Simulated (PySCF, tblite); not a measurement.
# C4H5NSi: diradical character

What do calculations give for the diradical character of C4H5NSi (`[CH2]C(=[SiH2])[CH]C#N`)?

Computed with tblite 0.8.0 and PySCF 2.14.0 and routines of our own; the level stands in each step. Atoms count from 0.

### Step 1. The system as given

11 atoms, charge 0, high-spin multiplicity 3; geometry from: distance geometry.

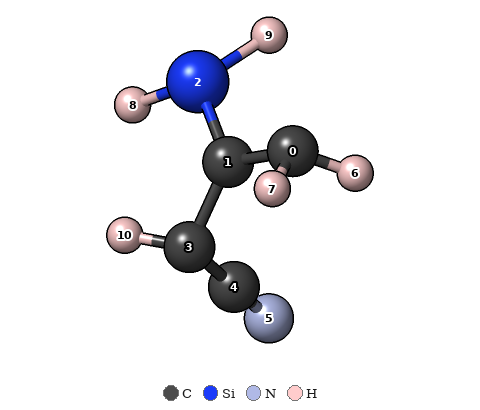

The starting geometry (carbon dark grey, silicon blue, nitrogen light blue, hydrogen pink).

### Step 2. Geometry optimisation with GFN2-xTB, multiplicity 3

The job: settings as JSON, then the geometry in Å.

```
{"job": {"kind": "relax", "method": "GFN2-xTB"}, "charge": 0, "multiplicity": 3}
C      1.570500    -0.501800     0.832900
C      0.301000    -0.454600     0.058200
Si    -1.098000    -1.245800     0.592400
C      0.274900     0.322600    -1.235400
C     -0.298000     1.636900    -0.923500
N     -0.737800     2.666100    -0.680500
H      1.752800     0.401700     1.437800
H      2.397000    -0.592800     0.097500
H     -2.263200    -1.080300    -0.319900
H     -1.423400    -0.959700     2.020200
H     -0.475900    -0.192400    -1.879700
```

The run is started by

```bash
> OMP_NUM_THREADS=1 python exch_run.py task.json out
```

This one command runs all jobs of the session in turn.

What it wrote:

```text
step      E/eV     max force
  0    -420.84952    7.248
  1    -421.53898    3.965
  2    -421.58942    7.523
  3    -421.89640    1.221
  4    -422.07111    1.289
  5    -422.26026    1.631
  6    -422.36105    0.900
  7    -422.45387    0.886
  8    -422.54836    1.199
  9    -422.71423    1.037
 10    -422.81804    1.816
 11    -422.90357    1.565
 12    -423.08461    1.071
 13    -423.18519    1.049
 14    -423.27488    0.912
 15    -423.37136    0.733
 16    -423.41228    0.718
 17    -423.43616    0.785
 18    -423.46524    0.551
 19    -423.48874    0.577
 20    -423.51630    0.489
 21    -423.52931    0.360
 22    -423.54346    0.372
 23    -423.55706    0.337
 24    -423.56772    0.367
 25    -423.58192    0.308
 26    -423.59125    0.229
 27    -423.59776    0.190
 28    -423.60271    0.195
 29    -423.60908    0.409
 30    -423.61826    0.604
 31    -423.63000    0.691
 32    -423.64230    0.461
 33    -423.65146    0.267
 34    -423.65619    0.344
 35    -423.65952    0.216
 36    -423.66373    0.554
 37    -423.66817    0.350
 38    -423.67650    0.278
 39    -423.68148    0.348
 40    -423.69064    0.472
 41    -423.69819    0.294
 42    -423.70690    0.331
 43    -423.71778    0.422
 44    -423.73135    0.645
 45    -423.75079    0.566
 46    -423.77007    0.407
 47    -423.79001    0.433
 48    -423.79947    0.429
 49    -423.80656    0.521
 50    -423.81209    0.360
 51    -423.81875    0.222
 52    -423.82529    0.278
 53    -423.83832    0.443
 54    -423.84819    0.454
 55    -423.86148    0.439
 56    -423.87804    0.486
 57    -423.90382    0.526
 58    -423.92822    0.474
 59    -423.93852    0.183
 60    -423.90212    2.442
 61    -423.94687    0.175
 62    -423.94925    0.168
 63    -423.95317    0.386
 64    -423.95576    0.269
 65    -423.95991    0.335
 66    -423.96567    0.288
 67    -423.96778    0.284
 68    -423.96988    0.210
 69    -423.97202    0.150
 70    -423.97377    0.166
 71    -423.97527    0.174
 72    -423.97708    0.160
 73    -423.97903    0.113
 74    -423.98114    0.120
 75    -423.98270    0.125
 76    -423.98398    0.132
 77    -423.98545    0.119
 78    -423.98771    0.090
 79    -423.98953    0.093
 80    -423.99063    0.080
 81    -423.99151    0.082
 82    -423.99275    0.128
 83    -423.99391    0.094
 84    -423.99467    0.114
 85    -423.99519    0.066
 86    -423.99586    0.132
 87    -423.99687    0.152
 88    -423.99845    0.180
 89    -424.00058    0.130
 90    -424.00167    0.060
 91    -424.00226    0.071
 92    -424.00264    0.058
 93    -424.00288    0.053
 94    -424.00306    0.056
 95    -424.00319    0.060
 96    -424.00332    0.058
 97    -424.00348    0.046
 98    -424.00369    0.043
 99    -424.00387    0.033
100    -424.00400    0.043
101    -424.00406    0.023
102    -424.00410    0.014
```

Along the way: (not every step is listed)

```tsv
step	energy from step 0 (eV)	largest force (eV/Å)
0	0.0000	7.2482
1	-0.6895	3.9651
2	-0.7399	7.5225
3	-1.0469	1.2213
4	-1.2216	1.2893
5	-1.4107	1.6307
6	-1.5115	0.9001
7	-1.6044	0.8863
8	-1.6988	1.1986
16	-2.5628	0.7182
24	-2.7182	0.3669
32	-2.7928	0.4606
40	-2.8411	0.4719
48	-2.9500	0.4294
56	-3.0285	0.4861
64	-3.1062	0.2693
72	-3.1276	0.1599
80	-3.1411	0.0797
88	-3.1489	0.1797
96	-3.1538	0.0582
97	-3.1540	0.0461
98	-3.1542	0.0425
99	-3.1544	0.0335
100	-3.1545	0.0430
101	-3.1545	0.0228
102	-3.1546	0.0142
```

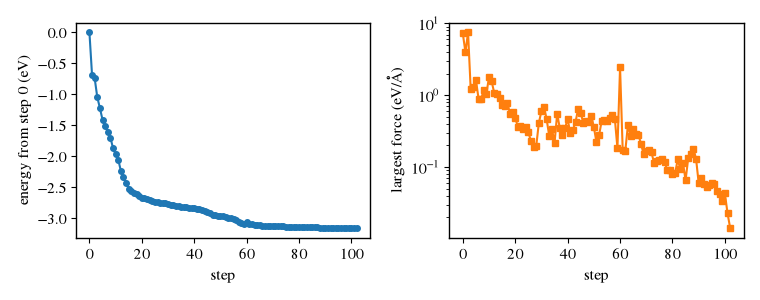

Energy and largest force along the relaxation.

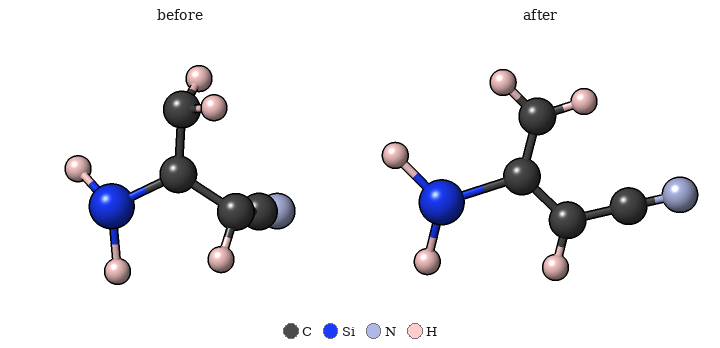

Before and after, at one scale.

Distances of close pairs at the start and the end, largest changes first:

```tsv
bond	before (Å)	after (Å)	change (Å)
C1–Si2	1.694	1.854	+0.161
C0–C1	1.488	1.378	-0.110
C1–C3	1.509	1.413	-0.096
C3–C4	1.467	1.378	-0.089
Si2–H9	1.492	1.449	-0.044
Si2–H8	1.489	1.450	-0.039
C3–H10	1.115	1.081	-0.034
C0–H7	1.110	1.076	-0.034
```

The final coordinates are the input of the step that follows.

### Step 3. Optimising the geometry at PBE0-D3(BJ)/def2-SVP, multiplicity 3

The job: settings as JSON, then the geometry in Å.

```
{"job": {"kind": "geom", "xc": "PBE0", "basis": "def2-SVP", "d3": "d3bj", "grid": 1, "mult": 3}, "charge": 0, "multiplicity": 3}
C      1.199562     0.093810     0.790271
C      0.019511    -0.185014     0.136402
Si    -1.064742    -1.589725     0.674401
C     -0.363307     0.571202    -0.994624
C      0.369171     1.630165    -1.485197
N      0.976272     2.522281    -1.903138
H      1.503451    -0.467438     1.655706
H      1.851873     0.882558     0.457106
H     -2.424570    -1.609011     0.170391
H     -0.775210    -2.183073     1.963699
H     -1.281263     0.339485    -1.516943
```

What it wrote:

```text
step   0  E = -498.93694888  max force = 0.017987
step   1  E = -498.93968488  max force = 0.012291
step   2  E = -498.94013100  max force = 0.011060
step   3  E = -498.94188385  max force = 0.003470
step   4  E = -498.94200414  max force = 0.002630
step   5  E = -498.94215807  max force = 0.000975
step   6  E = -498.94217465  max force = 0.000727
step   7  E = -498.94217981  max force = 0.000309
optimisation converged
```

Run time: 2.7 min. Hardware: 1 thread of Intel Xeon at 2.50GHz, shared host; peak memory 0.5 GiB.

Relaxation path:

```tsv
step	energy from step 0 (eV)	largest force component (eV/Å)
0	0.0000	0.9249
1	-0.0745	0.6320
2	-0.0866	0.5687
3	-0.1343	0.1784
4	-0.1376	0.1352
5	-0.1417	0.0501
6	-0.1422	0.0374
7	-0.1423	0.0159
```

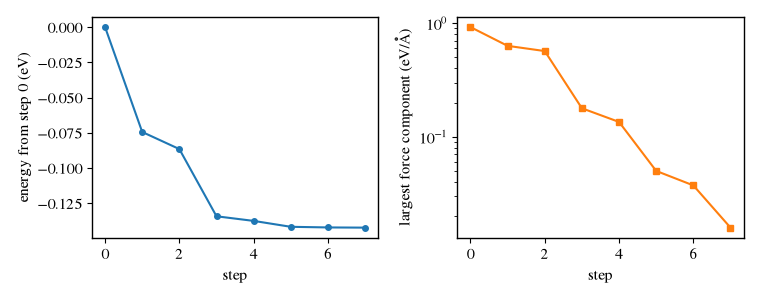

Energy and force, step by step.

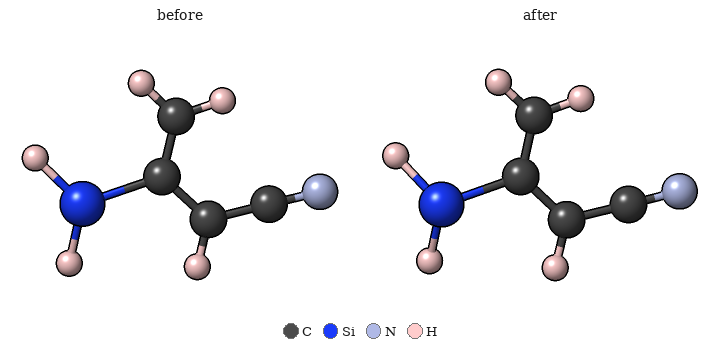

Before and after, at one scale.

Distances of close pairs at the start and the end, largest changes first:

```tsv
bond	before (Å)	after (Å)	change (Å)
Si2–H9	1.449	1.492	+0.043
Si2–H8	1.450	1.493	+0.043
C3–C4	1.378	1.408	+0.030
C0–H7	1.076	1.095	+0.019
C0–H6	1.075	1.093	+0.017
C3–H10	1.081	1.094	+0.013
C0–C1	1.378	1.388	+0.010
C1–Si2	1.854	1.864	+0.009
```

The final coordinates are the input of the step that follows.

```tsv
at the end point	value
point group (found at 0.08 Å tolerance)	C1
dipole moment (D)	n/a
⟨S²⟩	2.053
```

### Step 4. Optimising the geometry at PBE0-D3(BJ)/def2-SVP, multiplicity 1 (broken symmetry allowed)

The job: settings as JSON, then the geometry in Å.

```
{"job": {"kind": "geom", "xc": "PBE0", "basis": "def2-SVP", "d3": "d3bj", "grid": 1, "mult": 1, "from_first": true, "bs": true}, "charge": 0, "multiplicity": 1}
C      1.204413     0.072750     0.801214
C      0.033644    -0.214756     0.113172
Si    -0.994055    -1.695565     0.586370
C     -0.377106     0.547142    -1.008710
C      0.349336     1.649473    -1.499209
N      0.956071     2.561696    -1.897080
H      1.517099    -0.518909     1.664950
H      1.849718     0.904560     0.500128
H     -2.429690    -1.524399     0.214259
H     -0.798419    -2.078195     2.015032
H     -1.300263     0.301443    -1.542051
```

What it wrote:

```text
step   0  E = -498.93539938  max force = 0.011047
step   1  E = -498.93594812  max force = 0.001688
step   2  E = -498.93595829  max force = 0.001897
step   3  E = -498.93600328  max force = 0.000776
step   4  E = -498.93600663  max force = 0.000207
optimisation converged
```

Wall time 1.9 min (1 thread of Intel Xeon at 2.50GHz, shared host); peak memory 0.5 GiB.

Relaxation path:

```tsv
step	energy from step 0 (eV)	largest force component (eV/Å)
0	0.0000	0.5681
1	-0.0149	0.0868
2	-0.0152	0.0975
3	-0.0164	0.0399
4	-0.0165	0.0106
```

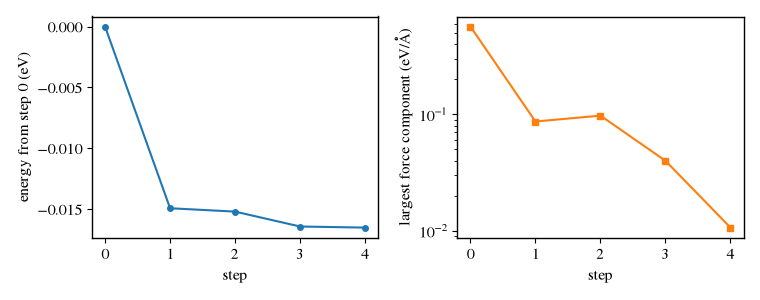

Energy and largest force along the relaxation.

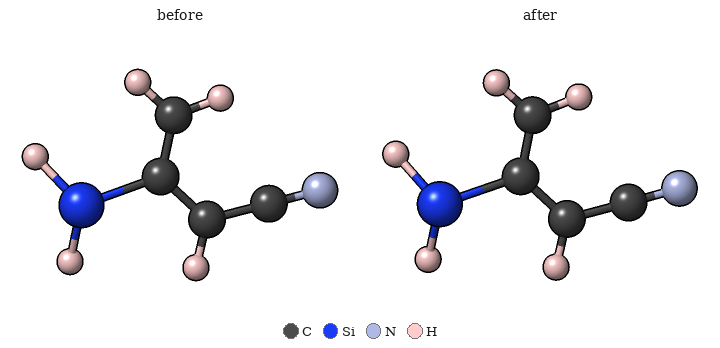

Before and after, at one scale.

Close pairs (by a distance rule), those that changed most:

```tsv
bond	before (Å)	after (Å)	change (Å)
C1–Si2	1.864	1.892	+0.029
C0–C1	1.388	1.378	-0.010
C1–C3	1.417	1.413	-0.004
Si2–H8	1.493	1.495	+0.003
Si2–H9	1.492	1.494	+0.003
C0–H7	1.095	1.096	+0.001
C3–C4	1.408	1.409	+0.000
C0–H6	1.093	1.093	+0.000
```

The end geometry:

```
C     1.18908    0.06294    0.79101
C     0.04318   -0.22439    0.08094
Si   -0.98464   -1.73083    0.58657
C    -0.37344    0.54913   -1.02615
C     0.35685    1.65604   -1.50155
N     0.96902    2.57050   -1.88518
H     1.50202   -0.55107    1.63928
H     1.81950    0.92076    0.53214
H    -2.42875   -1.52925    0.25432
H    -0.78344   -2.03111    2.03664
H    -1.29863    0.31252   -1.55993
```

```tsv
at the end point	value
point group (found at 0.08 Å tolerance)	C1
dipole moment (D)	n/a
⟨S²⟩	1.030
```

### Step 5. Diradical character: CASSCF and SC-NEVPT2/def2-SVP (2,2), geometry of multiplicity 3

The job, as its differences from that of step 4:

```diff
@@ -1,2 +1,2 @@
-{"job": {"kind": "geom", "xc": "PBE0", "basis": "def2-SVP", "d3": "d3bj", "grid": 1, "mult": 1, "from_first": true, "bs": true}, "charge": 0, "multiplicity": 1}
+{"job": {"kind": "cas", "basis": "def2-SVP", "active": "magnetic"}, "charge": 0, "high_spin_multiplicity": 3}
 C      1.204413     0.072750     0.801214
```

Method: CASSCF and SC-NEVPT2/def2-SVP spin states, gas phase.

What it wrote:

```text
start orbitals: natural orbitals of the high-spin HF determinant (converged)
active space: 2 electrons in 2 orbitals, 24 closed; orbitals optimised for multiplicities 3 1
macro   0  E = -497.3831843493  dE =  0.000e+00  |g| = 1.706e-01
macro   1  E = -497.3973443943  dE = -1.416e-02  |g| = 6.380e-02
macro   2  E = -497.3995011160  dE = -2.157e-03  |g| = 3.307e-02
macro   3  E = -497.3998500412  dE = -3.489e-04  |g| = 2.331e-02
macro   4  E = -497.4002517509  dE = -4.017e-04  |g| = 2.331e-02
macro   5  E = -497.4005493199  dE = -2.976e-04  |g| = 2.313e-02
macro   6  E = -497.4008707744  dE = -3.215e-04  |g| = 2.011e-02
macro   7  E = -497.4010242277  dE = -1.535e-04  |g| = 1.101e-02
macro   8  E = -497.4010721353  dE = -4.791e-05  |g| = 4.532e-03
macro   9  E = -497.4010785311  dE = -6.396e-06  |g| = 2.610e-03
macro  10  E = -497.4010806637  dE = -2.133e-06  |g| = 1.243e-03
macro  11  E = -497.4010811239  dE = -4.601e-07  |g| = 5.777e-04
macro  12  E = -497.4010812124  dE = -8.851e-08  |g| = 1.832e-04
CASSCF converged, mean energy = -497.4010812124
2S+1 = 3  root 0  E(CAS) = -497.40377409  E(NEVPT2) = -498.15134687  occupations 1.000 1.000
2S+1 = 1  root 0  E(CAS) = -497.39838833  E(NEVPT2) = -498.14636502  occupations 1.066 0.934
2S+1 = 1  root 1  E(CAS) = -497.18961234  E(NEVPT2) = -498.08868551  occupations 1.991 0.009
2S+1 = 1  root 2  E(CAS) = -497.14392007  E(NEVPT2) = -498.03424489  occupations 1.992 0.008
D(spin-spin) = -0.0470 cm-1, E/D = 0.098
D(spin-orbit) = 0.0003 cm-1, D(total) = -0.0468 cm-1, E/D = 0.099
```

Wall time 14 s (1 thread of Intel Xeon at 2.50GHz, shared host); peak memory 0.5 GiB.

From this job:

```tsv
quantity	value
J (CASSCF)	591 cm⁻¹
J (NEVPT2)	547 cm⁻¹
low less high spin (NEVPT2)	3.1 kcal/mol
diradical index y0	0.93
zero-field D	-0.047 cm⁻¹
```

Mulliken spin populations of the high-spin state:

```tsv
atom	value (e)
C0	0.22
C1	0.00
Si2	0.94
C3	0.70
C4	0.00
N5	0.09
H6	0.00
H7	0.00
H8	0.02
H9	0.02
H10	0.00
```

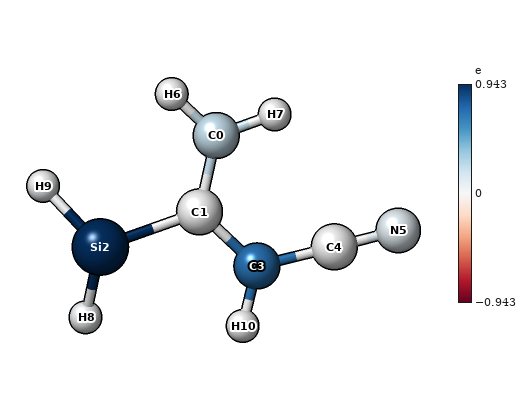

Mulliken spin populations of the high-spin state, as colours on the atoms.

### Step 6. Diradical character: CASSCF and SC-NEVPT2/def2-SVP (8,8), geometry of multiplicity 3

The job, as its differences from that of step 5:

```diff
@@ -1,2 +1,2 @@
-{"job": {"kind": "cas", "basis": "def2-SVP", "active": "magnetic"}, "charge": 0, "high_spin_multiplicity": 3}
+{"job": {"kind": "cas", "basis": "def2-SVP", "active": "natural", "max": 8}, "charge": 0, "high_spin_multiplicity": 3}
 C      1.204413     0.072750     0.801214
```

Level: CASSCF and SC-NEVPT2/def2-SVP spin states, gas phase.

What it wrote:

```text
start orbitals: natural orbitals of the high-spin HF determinant (converged)
active space: 8 electrons in 8 orbitals, 21 closed; orbitals optimised for multiplicities 3 1
macro   0  E = -497.5142478394  dE =  0.000e+00  |g| = 1.177e-01
macro   1  E = -497.5198914276  dE = -5.644e-03  |g| = 3.901e-02
macro   2  E = -497.5204319059  dE = -5.405e-04  |g| = 9.783e-03
macro   3  E = -497.5204527179  dE = -2.081e-05  |g| = 3.329e-03
macro   4  E = -497.5204573922  dE = -4.674e-06  |g| = 1.307e-03
macro   5  E = -497.5204582232  dE = -8.310e-07  |g| = 9.148e-04
macro   6  E = -497.5204585446  dE = -3.213e-07  |g| = 3.273e-04
macro   7  E = -497.5204585860  dE = -4.142e-08  |g| = 1.314e-04
CASSCF converged, mean energy = -497.5204585860
2S+1 = 3  root 0  E(CAS) = -497.52474988  E(NEVPT2) = -498.14964480  occupations 1.940 1.935 1.900 1.002 1.000 0.102 0.065 0.056
2S+1 = 3  root 1  E(CAS) = -497.39548845  occupations 1.935 1.928 1.330 1.199 0.999 0.478 0.067 0.065
2S+1 = 1  root 0  E(CAS) = -497.51616729  E(NEVPT2) = -498.14091495  occupations 1.940 1.936 1.899 1.036 0.966 0.103 0.065 0.056
2S+1 = 1  root 1  E(CAS) = -497.43880483  occupations 1.935 1.935 1.804 1.172 0.852 0.177 0.065 0.061
2S+1 = 1  root 2  E(CAS) = -497.30850931  occupations 1.947 1.935 1.897 1.063 0.962 0.083 0.064 0.049
D(spin-spin) = -0.0251 cm-1, E/D = 0.261
D(spin-orbit) = 0.0001 cm-1, D(total) = -0.0250 cm-1, E/D = 0.262
```

Wall time 13 s (1 thread of Intel Xeon at 2.50GHz, shared host); peak memory 0.5 GiB.

From this job:

```tsv
quantity	value
J (CASSCF)	942 cm⁻¹
J (NEVPT2)	958 cm⁻¹
low less high spin (NEVPT2)	5.5 kcal/mol
diradical index y0	0.97
zero-field D	-0.025 cm⁻¹
```

### Step 7. Diradical character: CASSCF and SC-NEVPT2/def2-SVP (8,8), geometry of multiplicity 3

The job, as its differences from that of step 6:

```diff
@@ -1,2 +1,2 @@
-{"job": {"kind": "cas", "basis": "def2-SVP", "active": "natural", "max": 8}, "charge": 0, "high_spin_multiplicity": 3}
+{"job": {"kind": "cas", "basis": "def2-SVP", "active": "natural", "max": 8, "thr": 0.006, "orbitals": "high"}, "charge": 0, "high_spin_multiplicity": 3}
 C      1.204413     0.072750     0.801214
```

Method: CASSCF and SC-NEVPT2/def2-SVP spin states, gas phase.

What it wrote:

```text
start orbitals: natural orbitals of the high-spin HF determinant (converged)
active space: 8 electrons in 8 orbitals, 21 closed; orbitals optimised for multiplicities 3
macro   0  E = -497.5192453507  dE =  0.000e+00  |g| = 1.140e-01
macro   1  E = -497.5244619547  dE = -5.217e-03  |g| = 3.757e-02
macro   2  E = -497.5249402757  dE = -4.783e-04  |g| = 9.277e-03
macro   3  E = -497.5249549234  dE = -1.465e-05  |g| = 2.898e-03
macro   4  E = -497.5249567944  dE = -1.871e-06  |g| = 7.045e-04
macro   5  E = -497.5249569936  dE = -1.992e-07  |g| = 4.013e-04
macro   6  E = -497.5249570841  dE = -9.042e-08  |g| = 2.055e-04
CASSCF converged, mean energy = -497.5249570841
2S+1 = 3  root 0  E(CAS) = -497.52495708  E(NEVPT2) = -498.14998793  occupations 1.940 1.935 1.901 1.002 1.000 0.102 0.065 0.056
2S+1 = 3  root 1  E(CAS) = -497.39461623  occupations 1.935 1.928 1.328 1.203 1.000 0.475 0.067 0.065
2S+1 = 1  root 0  E(CAS) = -497.51551949  E(NEVPT2) = -498.14104244  occupations 1.940 1.936 1.900 1.034 0.968 0.102 0.065 0.056
2S+1 = 1  root 1  E(CAS) = -497.44163052  occupations 1.935 1.935 1.814 1.167 0.856 0.167 0.065 0.061
2S+1 = 1  root 2  E(CAS) = -497.31058487  occupations 1.946 1.935 1.897 1.057 0.971 0.081 0.064 0.048
D(spin-spin) = -0.0250 cm-1, E/D = 0.251
D(spin-orbit) = 0.0002 cm-1, D(total) = -0.0249 cm-1, E/D = 0.252
```

Wall time 11 s (1 thread of Intel Xeon at 2.50GHz, shared host); peak memory 0.5 GiB.

J and the spin gap of this run are not to be taken as properties: the orbitals were optimised for multiplicity 3 alone, so the other state lies too high.

[end of part 1 of 4]
